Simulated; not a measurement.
## Frequency calculation of Si2H6O

Si2H6O, computed with MP2/6-31G*, RHF.

The geometry was optimised with MP2/6-31G*. Figures and captions count atoms from 1; the log counts them from 0 in places.

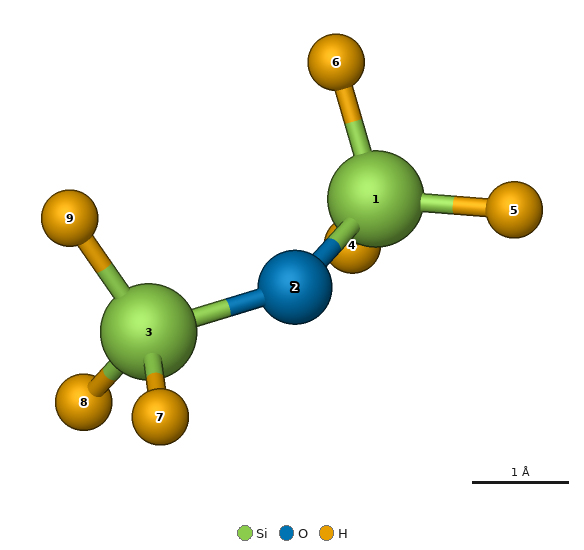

*The input geometry (ball-and-stick view, seen at a tilt; atoms are numbered from 1 in the order of the input).*

Bond lengths as drawn: H–Si 1.48 to 1.49 Å and O–Si 1.66 Å.

The input:
```yaml
crystal:
  periodic: [false, false, false]
  atoms:
    - {symbol: Si, position_ang: [-0.710969, 1.059954, -0.926509]}
    - {symbol: O, position_ang: [0.479533, 0.107719, -0.270489]}
    - {symbol: Si, position_ang: [0.783622, -1.043773, 0.885367]}
    - {symbol: H, position_ang: [-1.786354, 0.220966, -1.515217]}
    - {symbol: H, position_ang: [-0.103725, 1.896408, -1.986333]}
    - {symbol: H, position_ang: [-1.310351, 1.936856, 0.112222]}
    - {symbol: H, position_ang: [2.224442, -1.380299, 0.836223]}
    - {symbol: H, position_ang: [-0.018251, -2.267522, 0.627753]}
    - {symbol: H, position_ang: [0.442054, -0.530310, 2.236983]}
basis:
  gaussian:
    orbitals: "6-31G*"
total_charge: 0
correlation:
  method: mp2
phonons:
  temperatures: {t_min: 298.15, t_max: 298.15, t_step: 1}
```

Machine: 1 thread of Arm Neoverse V1, 24 GiB of memory available, shared host.

Launched with:
```bash
dft run molecule.yaml --threads 1 --pin off --max-ram 3480MiB --events-out events.jsonl --progress --plain --runs-dir runs
```

The program's output:
```
Functional definition: HF
  name "HF"
  exchange = exact_x
  correlation = 0
these checks for a lower state are left out or cut short: cluster_reference
690 factors; integrals over basis functions are off by at most 6.6e-4 eV
mean field evaluation 1: about -17855.0751 eV, gradient 3.4e1 eV
mean field evaluation 2: about -17855.1387 eV, gradient 3.4e1 eV
mean field evaluation 4: about -17857.6462 eV, gradient 2.7e0 eV
mean field evaluation 8: about -17857.6762 eV, gradient 2.8e-4 eV
mean field -17857.67619470 eV, -656.2574957875 hartree, gradient 4.7e-6 eV, S^2 0.000000; 0 other end points of the search recorded, 0 dependent functions left out
11 core orbitals not correlated: weight in the atoms' cores, before any rotation towards them, 1.000 or more for the frozen orbitals, at most 0.000 for the correlated occupied ones
reference -17857.67619470 eV, -656.2574957875 hartree; 10, 10 occupied and 44, 44 virtual orbitals, 690 factors
second order -9.09197293 eV of doubles, -0.00000000 eV of singles
the calculation of the forces begins
these checks for a lower state are left out or cut short: starts, cluster_reference, orbital_swaps, neighbouring_geometries, increment
690 factors; integrals over basis functions are off by at most 6.6e-4 eV
mean field evaluation 16: about -17857.6772 eV, gradient 4.6e-5 eV
mean field -17857.67718927 eV, -656.2575323372 hartree, gradient 1.6e-6 eV, S^2 0.000000; 0 other end points of the search recorded, 0 dependent functions left out
[... from here on the field's lines of each further geometry are left out, up to the last ...]
11 core orbitals not correlated: weight in the atoms' cores, before any rotation towards them, 1.000 or more for the frozen orbitals, at most 0.000 for the correlated occupied ones
reference -17857.67561148 eV, -656.2574743545 hartree; 10, 10 occupied and 44, 44 virtual orbitals, 690 factors
second order -9.09250411 eV of doubles, -0.00000000 eV of singles
the calculation of the forces begins
these checks for a lower state are left out or cut short: starts, cluster_reference, orbital_swaps, neighbouring_geometries, increment
690 factors; integrals over basis functions are off by at most 6.6e-4 eV
mean field -17857.67667424 eV, -656.2575134105 hartree, gradient 1.0e-6 eV, S^2 0.000000; 0 other end points of the search recorded, 0 dependent functions left out
11 core orbitals not correlated: weight in the atoms' cores, before any rotation towards them, 1.000 or more for the frozen orbitals, at most 0.000 for the correlated occupied ones
reference -17857.67667424 eV, -656.2575134105 hartree; 10, 10 occupied and 44, 44 virtual orbitals, 690 factors
second order -9.09144340 eV of doubles, -0.00000000 eV of singles
the calculation of the forces begins
Total energy: -17866.76816763 eV, -656.5916196298 hartree
Atom 0 at    -0.710969     1.059954    -0.926509 Å, force    -0.001002    -0.000211     0.000832 eV/Å
Atom 1 at     0.479533     0.107719    -0.270489 Å, force     0.000628     0.000209    -0.000305 eV/Å
Atom 2 at     0.783622    -1.043773     0.885367 Å, force    -0.001133    -0.000012     0.000680 eV/Å
Atom 3 at    -1.786354     0.220966    -1.515217 Å, force     0.000545     0.000334     0.000161 eV/Å
Atom 4 at    -0.103725     1.896408    -1.986333 Å, force     0.000120    -0.000239     0.000037 eV/Å
Atom 5 at    -1.310351     1.936856     0.112222 Å, force     0.000171    -0.000197    -0.000704 eV/Å
Atom 6 at     2.224442    -1.380299     0.836223 Å, force    -0.000104     0.000072    -0.000238 eV/Å
Atom 7 at    -0.018251    -2.267522     0.627753 Å, force     0.000417     0.000494     0.000011 eV/Å
Atom 8 at     0.442054    -0.530310     2.236983 Å, force     0.000359    -0.000450    -0.000474 eV/Å
Dipole moment:    -0.095684    -0.021458     0.054014 e Å
Vibrations: 37.61 57.34 95.33 602.79 728.56 741.65 772.99 775.36 995.28 998.31 1000.12 1001.07 1008.48 1076.47 1112.54 2310.21 2313.84 2318.93 2321.82 2342.94 2347.27 cm⁻¹, zero-point energy 1.547255 eV
Checks for a lower state left out: cluster_reference
```

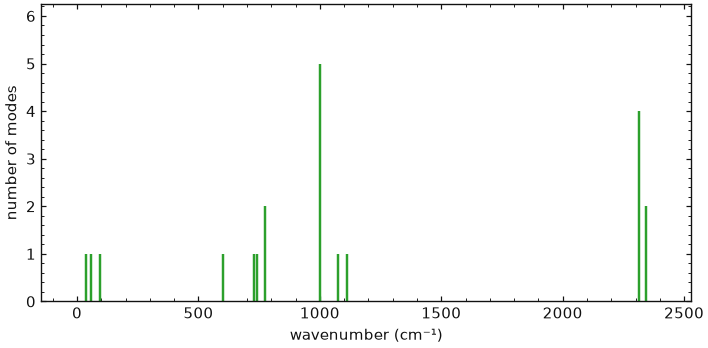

*Harmonic vibrational wavenumbers from the force constants; neighbouring modes closer than 10 cm⁻¹ are counted in one stick.*

21 modes from 38 to 2347 cm⁻¹, none imaginary.

Key numbers:

```csv
quantity,value
outcome,converged
total energy,−656.591620 hartree
SCF energy,−656.257496 hartree
MP2 energy,−656.591620 hartree
correlation energy,−0.334124 hartree
basis functions,65
largest force,0.001 eV/Å
SCF solution under orbital rotations,stable
zero-point energy,0.056861 hartree
"wavenumbers, lowest and highest",38 and 2347 cm⁻¹
wall time,80 s
peak memory,0.12 GiB
```
